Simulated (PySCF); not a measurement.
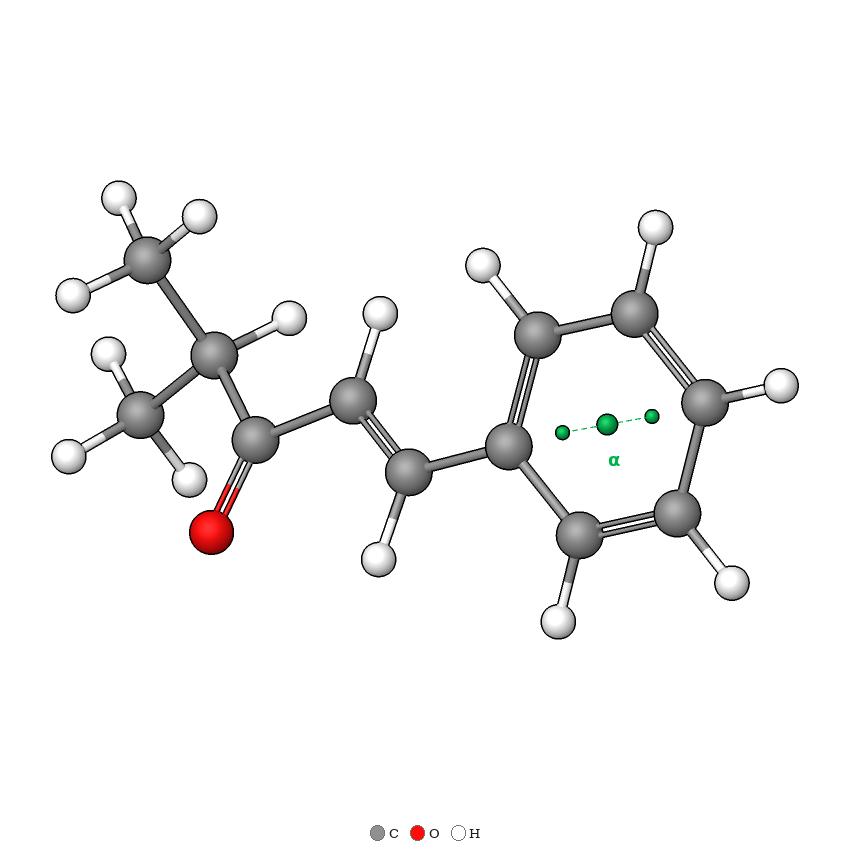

The small points mark where nucleus-independent chemical shifts (NICS) were computed: at the centre of each lettered ring and 1 Å above and below it. The geometry was computed by an optimisation with GFN2-xTB. No frequency run is at hand to confirm it as a minimum. Level of theory: GIAO KT3/pcSseg-1 NMR shielding, non-relativistic, gas phase (PySCF 2.14.0).

Give NICS(0), NICS(1) and the out-of-plane component NICS(1)zz for each ring (means of the two sides).

| ring | members | NICS(0) | NICS(1) | NICS(1)zz |
| --- | --- | --- | --- | --- |
| α | C6 | −7.6 | −10.2 | −25.4 |

Values in ppm.

### What do the values say about the ring currents?

Ring α: diatropic, as in an aromatic ring. NICS is one index among several.

The KT3/pcSseg-1 NMR shielding run behind this (27 atoms in its input) took 29 s on one thread of Arm Neoverse N1, with a peak memory of 0.52 GiB. The host was shared with other jobs, which can slow a run.
